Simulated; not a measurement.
# Ge3H (hydrogen-terminated (111) film, 6 layers): the gap up the ladder of methods, part 2 of 2

Which level of theory is worth its cost for the gap of Ge3H (hydrogen-terminated (111) film, 6 layers)?

Density functionals, hybrids and G0W0, plane waves, PAW. Known limits of the many-body steps: not at the basis limit; coarse mesh for a sheet; no spin-orbit coupling.

So far. Step 3 (PBEsol+SOC on the 6×6×1 mesh): The gap stands −0.10 eV against PBEsol. Step 4 (HSE06 on the 6×6×1 mesh): The gap stands +0.71 eV against PBEsol.

In doubt: masses and optical values from hybrid runs of this build are listed as unsure (step 6), which bears on the screening that GW takes from such a start.

### 5. G0W0@PBEsol, 6×6×1 mesh, 897 empty bands, screening to 75 eV, PAW set soft_1 files

Now the one-shot GW correction: screening in the RPA, then the self-energy of the levels asked for. This step takes PAW set soft_1 files.

This step: G0W0 on PBEsol, plane waves, PAW; PAW set soft_1.

Input file input.yaml:

```yaml
crystal:
  lattice:
    - [4.000810168, 0.0, 0.0]
    - [-2.000405084, 3.4648032412, 0.0]
    - [0.0, 0.0, 43.9]
  atoms:
    - { symbol: Ge, position: [0.3333333333, 0.6666666667, 0.4172375735] }
    - { symbol: Ge, position: [0.0, 0.0, 0.4350418714] }
    - { symbol: Ge, position: [0.0, 0.0, 0.4906877704] }
    - { symbol: Ge, position: [0.6666666667, 0.3333333333, 0.5093122296] }
    - { symbol: Ge, position: [0.6666666667, 0.3333333333, 0.5649581286] }
    - { symbol: Ge, position: [0.3333333333, 0.6666666667, 0.5827624265] }
    - { symbol: H, position: [0.3333333333, 0.6666666667, 0.3818705692] }
    - { symbol: H, position: [0.3333333333, 0.6666666667, 0.6181294308] }
  periodic: [true, true, false]
kpoints:
  mp_grid: { grid: [6, 6, 1] }
hamiltonian:
  xc: pbesol
  pseudopotentials: { kind: paw, paw: { folder: soft_1 }, xc_functional: pbe }
scf:
  occupations: { method: fixed }
  convergence: { dr2_threshold: 1.0e-10 }
gw:
  n_empty_bands: 897
  ecut_chi: 75.0
  qp_bands: [v2, c2]
  qp_kpoints: band_edges
  screening: { model: contour_deformation }
```

Started as:

```
$ dft run input.yaml --threads 3 --pin off --max-ram 92160MiB --backend cuda --events-out ev --progress --plain --runs-dir out --devices 1 --max-vram 13GiB
```

Numbers of over 12 decimals in the logs are rounded to 6 here.

The log of the run:

```text
GPUs: using 1 of 1 available (devices: 1).
[...]
GPU FFT provider: cuFFT
GPU libraries: cuBLAS 13.8.2, cuFFT 12.4.0, cuSOLVER 12.3.4
Crystal: 8 atoms, lattice volume = 608.543 Å³
Basis set: ecut = 420 eV, 11979 PW (Γ)
Bands: 52, of which v1, the nominal top of the filled ones, is band 43 counted from 1 (42 counted from 0)
Symmetry: 12 space group operations
[...]
k-points: 7 of 36
[...]
1    45     -2.5111    -8.8462    -3.6902   -12.8437  0.7175    -2.1952    -2.2039  root
[...]
6    42     -6.7624   -14.7569     1.6527   -12.7415  0.6970    -7.1387    -7.1251  root
     6    43     -6.7624   -14.7569     1.6527   -12.7415  0.6970    -7.1387    -7.1251  root
     6    44     -1.9699    -7.4466    -3.8938   -11.6308  0.7202    -1.6720    -1.6795  root
     6    45     -1.9699    -7.4466    -3.8938   -11.6308  0.7202    -1.6720    -1.6795  root
[key lines of the parts left out:]
SCF converged after 11 iterations
Free energy (F): -25551.676239 eV
Fermi energy:    -4.400045 eV
```

Elapsed: 69 s, on 1 × NVIDIA H100 80GB HBM3 (shared by 6 runs) with 3 threads of AMD EPYC 7R13 (Zen 3), shared host; peak memory 3.6 GiB; 1.7 min of CPU time.

Numbers from this step:

* bands summed: 940
* plane waves in the screening matrix: 871
* G0W0 gap on the mesh: 1.154 eV
* k of the valence top: 0, 0, 0
* k of the conduction bottom: 0, 0, 0
* starting gap on the mesh: 0.4783 eV
* least direct G0W0 gap on the computed points: 1.154 eV

The gap on the mesh goes from 0.48 eV to 1.15 eV, a correction of +0.68 eV. Between the two edge states, bare exchange in place of the xc potential would open the gap by 4.76 eV, and correlation takes back 4.08 eV.

### 6. G0W0@HSE06, 6×6×1 mesh, 417 empty bands, screening to 45 eV, PAW set soft_1 files

One-shot GW remembers its start. Another functional's orbitals and levels show by how much. Bands and cutoff are not those of the step before, so part of the change comes from them.

This step: G0W0 on HSE06, plane waves, PAW; PAW set soft_1.

Changes to input.yaml since step 5:

```diff
@@ -18,10 +18,9 @@
 hamiltonian:
-  xc: pbesol
-  pseudopotentials: { kind: paw, paw: { folder: soft_1 }, xc_functional: pbe }
+  xc: hse06
+  pseudopotentials: { kind: paw, paw: { folder: soft_1 } }
 scf:
   occupations: { method: fixed }
-  convergence: { dr2_threshold: 1.0e-10 }
 gw:
-  n_empty_bands: 897
-  ecut_chi: 75.0
+  n_empty_bands: 417
+  ecut_chi: 45
   qp_bands: [v2, c2]
```

The log of the run:

```text
GPUs: using 1 of 1 available (devices: 1).
[...]
GPU FFT provider: cuFFT
GPU libraries: cuBLAS 13.8.2, cuFFT 12.4.0, cuSOLVER 12.3.4
Crystal: 8 atoms, lattice volume = 608.543 Å³
Basis set: ecut = 420 eV, 11979 PW (Γ)
Bands: 52, of which v1, the nominal top of the filled ones, is band 43 counted from 1 (42 counted from 0)
Symmetry: 12 space group operations
[...]
k-points: 7 of 36
[...]
1    44     -2.2131    -8.5334    -3.1918   -12.1654  0.7771    -1.7680    -1.7729  root
     1    45     -2.1738    -8.5525    -3.2522   -12.1986  0.7734    -1.7760    -1.7799  root
[...]
6    42     -7.3098   -14.8187     1.7199   -13.1402  0.7540    -7.2685    -7.2684  root
     6    43     -7.3098   -14.8187     1.7199   -13.1402  0.7540    -7.2685    -7.2684  root
     6    44     -1.5728    -7.0693    -3.4542   -10.7992  0.7754    -1.2952    -1.2971  root
     6    45     -1.5728    -7.0693    -3.4542   -10.7992  0.7754    -1.2952    -1.2971  root
[key lines of the parts left out:]
Free energy (F): -25806.522529 eV
Fermi energy:    -4.756990 eV
```

It took 2.2 min on 1 × NVIDIA H100 80GB HBM3 (shared by 6 runs) with 3 threads; peak memory 3.1 GiB; 2.6 min of CPU time.

This step gave:

| Property | Result |
| --- | --- |
| bands summed | 460 |
| plane waves in the screening matrix | 409 |
| G0W0 gap on the mesh | 1.616 eV |
| k of the valence top | 0, 0, 0 |
| k of the conduction bottom | 0, 0, 0 |
| starting gap on the mesh | 1.192 eV |
| least direct G0W0 gap on the computed points | 1.616 eV |

Against the run with 6×6×1 mesh, 897 empty bands, screening to 75 eV, PAW set soft_1 files on PBEsol, the gap moves by +0.46 eV, while the start moved by +0.71 eV.

### 7. All levels together

Times are wall times on 1 × NVIDIA H100 80GB HBM3 (shared by 6 runs) with 3 threads of AMD EPYC 7R13 (Zen 3), shared host, good to a factor of about two. G0W0 rows are gaps on the mesh, lowered by the amount that the mesh misses the start's edges, a rough step that assumes the same correction there, and left as they are where G0W0 moved an edge. Each GW time includes its own self-consistent start, and the row with a band path holds that path's cost.

```csv
level,mesh,"empty bands, cutoff",gap (eV),least direct gap (eV),time
PBEsol,6×6×1,-,0.48,0.48,14 s
PBEsol+SOC,6×6×1,-,0.38,0.38,15 s
HSE06,6×6×1,-,1.19,1.19,53 s
G0W0@PBEsol,6×6×1,"897, 75 eV",1.15,-,69 s
G0W0@HSE06,6×6×1,"417, 45 eV",1.62,-,2.2 min
```

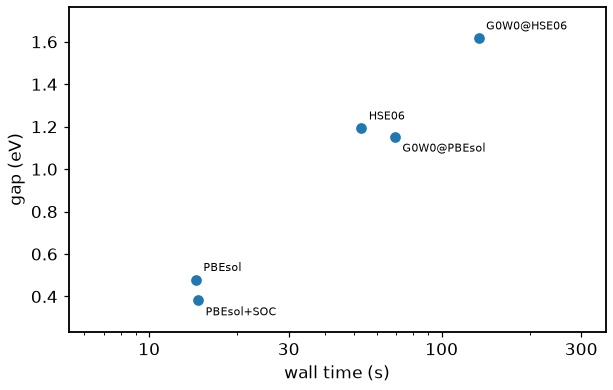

Gap against wall time for each level.

### 8. Summary of results

```
PBEsol           : 0.48 eV
PBEsol+SOC       : 0.38 eV
HSE06            : 1.19 eV
G0W0@PBEsol      : 1.15 eV (940 bands)
G0W0@HSE06       : 1.62 eV (460 bands)
how G0W0 is read : gap on the mesh, lowered by the amount that the mesh misses the start's edges, a rough step that assumes the same correction there
known limits     : not at the basis limit; coarse mesh for a sheet; no spin-orbit coupling
```

**Reading.** The lowest rung within 0.25 eV of G0W0@PBEsol is HSE06 (1.19 eV), though that yardstick moves with the start of G0W0. Of the functionals, HSE06 lies nearest G0W0@PBEsol (+0.04 eV). The G0W0 values span 0.46 eV over their starting points, which themselves span 0.71 eV; the highest and lowest are at different counts of bands, so the spread is not like for like. Spin-orbit coupling changes the PBEsol gap by −0.10 eV; only rows marked SOC hold it. The G0W0 rows differ in bands and cutoff, so their differences hold a basis part of either sign. Bands and cutoff are finite, so the gap is not at the basis limit. The miss can reach some tenths of an eV and take either sign; the mesh is an error of its own. In a film the band edges may be surface states, so its gap need not approach the bulk's. At these cutoffs the gaps of films stand short of the band limit, often by tenths of an eV, while the trend with thickness is less touched. The mesh in the plane is coarse for a sheet; gap and any exciton binding can still move on denser ones.

[Paths, hosts, dates, memory and timing lines, banners, echoed tables and standing remarks are left out of the program output.]

[Logs are printed without paths, hosts, clocks, repeated set-up lines and the standing remarks that a program may print on its own settings, such as how far it seeks lower states.]

[Runs of the session that timed out or met a known fault of the program may be left out.]

[Cells called generated may have been cut or substituted from an entry of the Crystallography Open Database or the Materials Project.]

[Hosts, paths, dates, database ids (printed as entryN), source tags and the programs' standing remarks are cut or masked in the printed files.]
